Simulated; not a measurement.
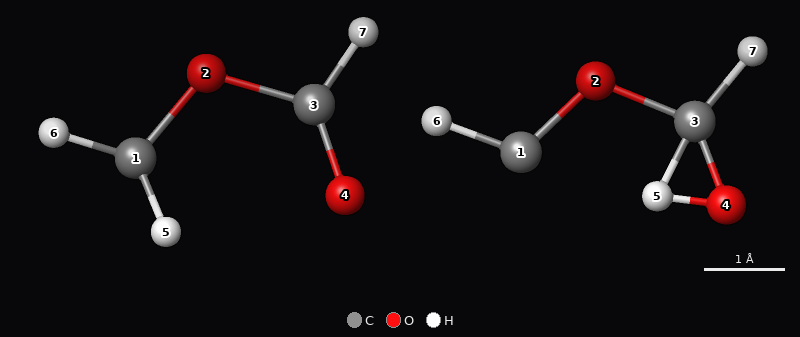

Two geometries of C2H3O2 (multiplicity 2), drawn at one scale. One is the start of a relaxation, the other its converged end. Style: ball-and-stick. Shown at a tilt.

The calculation used UKS PBE0-D4/STO-3G. Set-up: collinear spin; force threshold 0.02 eV/Å; at most 50 steps.

Question: Which geometry has the lower energy?

Answer: The left one is the relaxed one. The run was meant to prepare an end point of a later path (hydrogen shift) calculation, from a guessed geometry; whether the relaxed structure still is that end point isn't judged here. Over 12 accepted moves (14 points after the start) the energy falls by 244.1 kcal/mol. Largest force component: 32 eV/Å at the start, 0.0085 eV/Å at the end. The line search rejected the trial steps at points 10, 12 of the run, counted from 0. The atom that moves furthest after the best rigid fit is H5 (1.25 Å). By element the largest moves are H 1.25 Å, C 0.33 Å, O 0.26 Å. Near-neighbour distances that change, for instance: O4–H5 0.883 → 2.319 Å, C3–H5 1.090 → 2.515 Å, C1–H5 1.818 → 1.098 Å, C3–O4 1.146 → 1.240 Å. New bonds form: C1–H5 (1.82 → 1.10 Å). Bonds break: C3–H5 (1.09 → 2.51 Å), O4–H5 (0.88 → 2.32 Å). Among the angles between lasting bonds that change: O2–C3–O4 133.0° → 125.0°, O4–C3–H7 120.9° → 128.1°.

Limits of the set-up: STO-3G is a minimal basis, so the numbers are rough.

Time and hardware: the PBE0-D4/STO-3G relaxation behind this (7 atoms in its input) took 18 s of wall time on one thread of Intel Xeon Platinum 8488C (Sapphire Rapids), with a peak memory of 0.13 GiB. Command: `dft run input.yaml --threads 1 --pin off --max-ram 2048MiB --backend cpu --events-out ev --progress --plain --runs-dir out`. The host was shared, and the program was a development build.
